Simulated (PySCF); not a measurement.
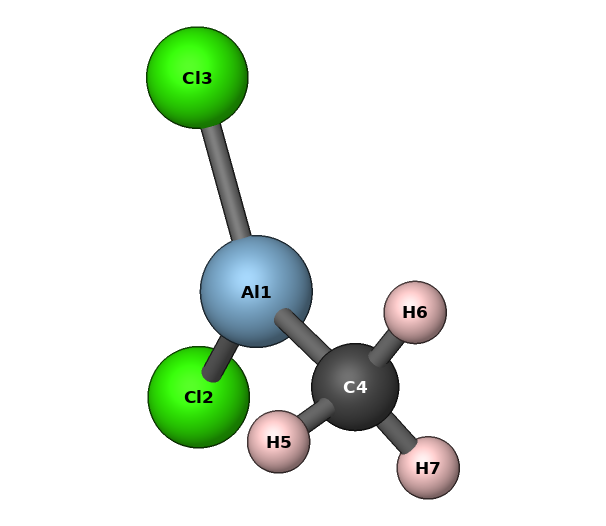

Computed geometry: PBE0-D3(BJ)/def2-SVP optimisation. No frequency run is at hand to confirm it as a minimum. Properties computed with GIAO PBE/pcSseg-1 (pcSseg-2 on Al) NMR shielding, non-relativistic, gas phase (PySCF 2.14.0). Principal shieldings σ11 ≤ σ22 ≤ σ33, span Ω = σ33 − σ11, skew κ = 3(σiso − σ22)/Ω.

Give the shielding tensors of the C atoms.

```json
{"atom": "C4", "σ11": "179.7", "σ22": "188.6", "σ33": "196.9", "σiso": "188.4", "Ω": "17.2", "κ": "−0.04"}
```

Shieldings and span in ppm.

The PBE/pcSseg-1 Al:pcSseg-2 NMR shielding run behind this (7 atoms in its input) took 13 s (wall time) on one thread (processor not recorded).
